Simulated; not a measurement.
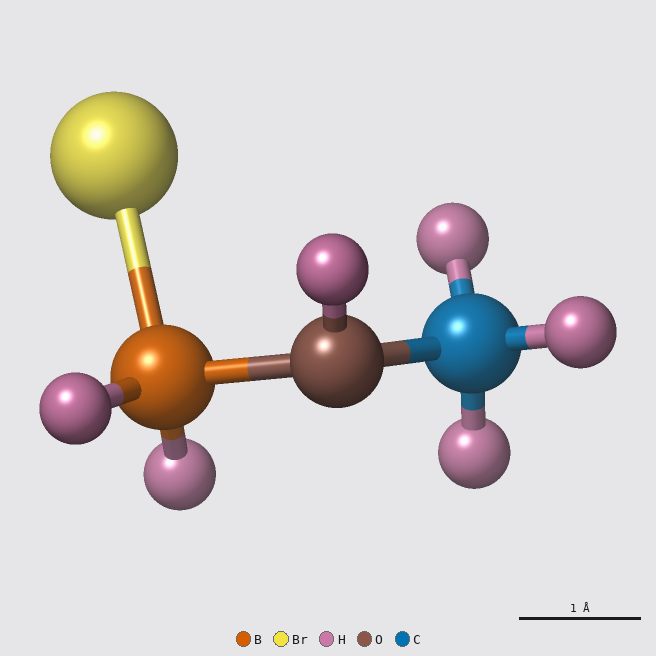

A ball-and-stick model of a molecule.

Question: What is the molecular formula?

Answer: CH6BBrO, 10 atoms: 1 carbon, 6 hydrogen, 1 boron, 1 bromine and 1 oxygen.

Question: How many sets of symmetry-equivalent atoms are there?

Answer: 10: 1 B, 1 Br, 1 H, 1 H, 1 H, 1 O, 1 C, 1 H, 1 H, 1 H.

The parts below concern this one geometry. Atoms keep their numbers from picture to picture. The geometry was computed by an optimisation with PBE0-D4/def2-TZVP.

### Shape

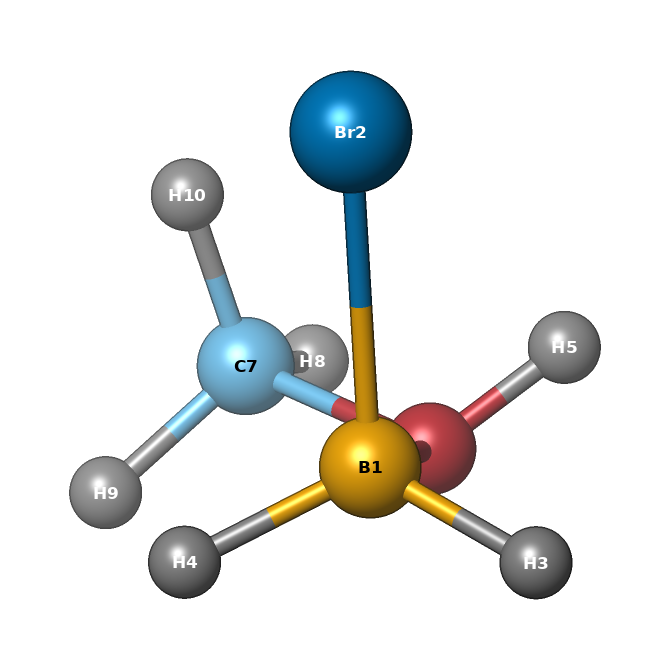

O6 lies behind B1. The molecule seen a little off the B1–O6 bond, B1 in front. Atoms fade into the background with distance from the viewer.

Question: What is the torsion angle Br2–B1–O6–C7? The sign is positive where the front bond must turn clockwise to cover the back bond.

Answer: −71°, synclinal (gauche).

### Vibrations

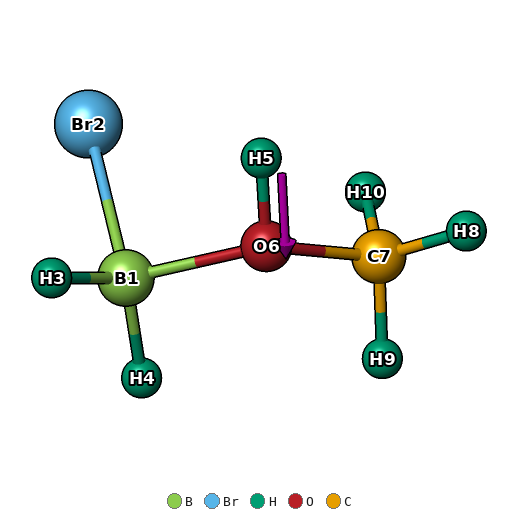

The arrows show one normal mode. Harmonic vibrations computed with RKS PBE0-D4/def2-TZVP at a stationary point of the same level.

Question: Describe the motion.

Answer: Mostly O–H stretching.

Question: At what wavenumber does it lie?

Answer: 3775 cm⁻¹; it is mode 24 of 24 counted from the lowest.

### Thermal motion

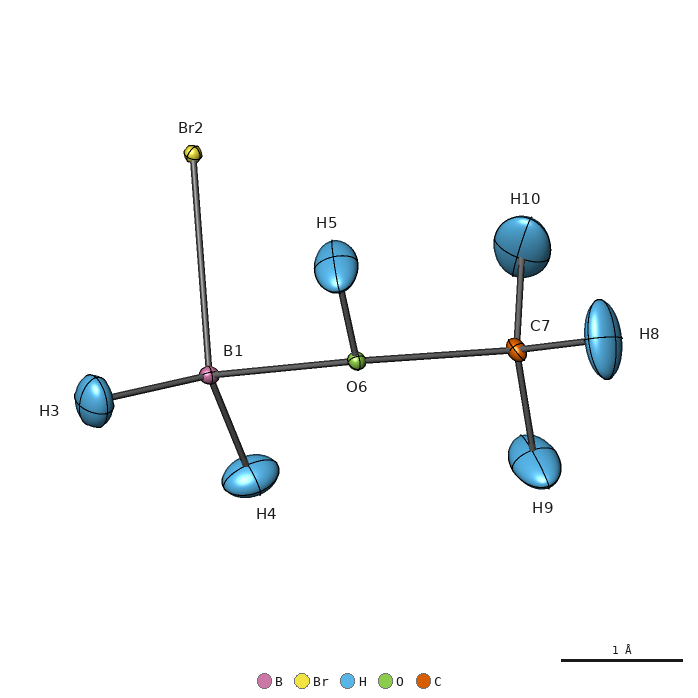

Displacement ellipsoids at the 50 % level, from the internal vibrations of the free molecule (harmonic, no overall translation or rotation; no half-axis is drawn under 0.075 Å). Vibrations computed with RKS PBE0-D4/def2-TZVP. Temperature: 0 K (zero-point motion alone).

Give the displacement parameters, one line for each set of equivalent atoms.

```tsv
atom	U_eq (Å²)	rms amplitudes (Å)
B1	0.0025	0.045, 0.049, 0.054
Br2	0.00015	0.005, 0.008, 0.019
H3	0.0160	0.092, 0.131, 0.150
H4	0.0167	0.088, 0.132, 0.158
H5	0.0201	0.073, 0.118, 0.203
O6	0.0017	0.031, 0.037, 0.053
C7	0.0025	0.026, 0.037, 0.075
H8	0.0227	0.087, 0.119, 0.215
H9	0.0276	0.078, 0.127, 0.246
H10	0.0275	0.084, 0.157, 0.225
```

### Charges

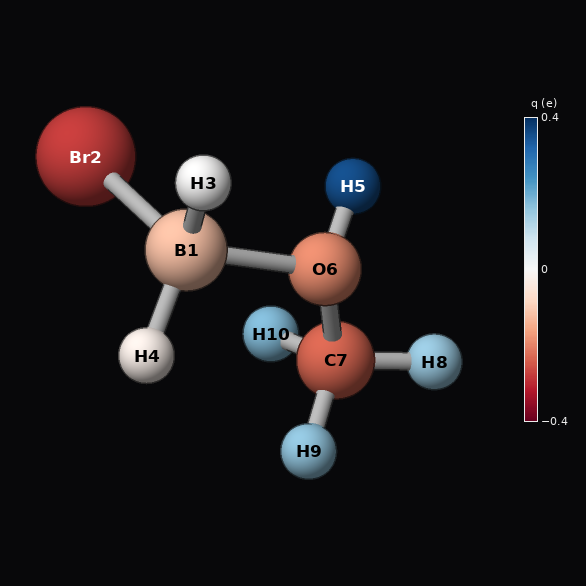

Atoms are coloured by their Mulliken charges. Level of theory: RKS PBE0-D4/def2-TZVP.

Question: Which atom carries the highest charge (most positive or least negative)?

Answer: H5 (0.35 e).

Question: And the lowest?

Answer: Br2 (−0.28 e).

List the Mulliken charges.

| atom | value (e) |
| --- | --- |
| B1 | −0.12 |
| Br2 | −0.28 |
| H3 | 0.00 |
| H4 | −0.02 |
| H5 | 0.35 |
| O6 | −0.19 |
| C7 | −0.23 |
| H8 | 0.15 |
| H9 | 0.16 |
| H10 | 0.17 |

Mulliken values depend strongly on the basis set and can even reverse the polarity of a bond.

Wall time of the runs with 10 atoms in the input: PBE0-D4/def2-TZVP, 33 s; PBE0-D4/def2-TZVP vibrational analysis, 95 s. They ran on 4 threads (processor not recorded). This isn't a like-for-like benchmark. The program was a development build.
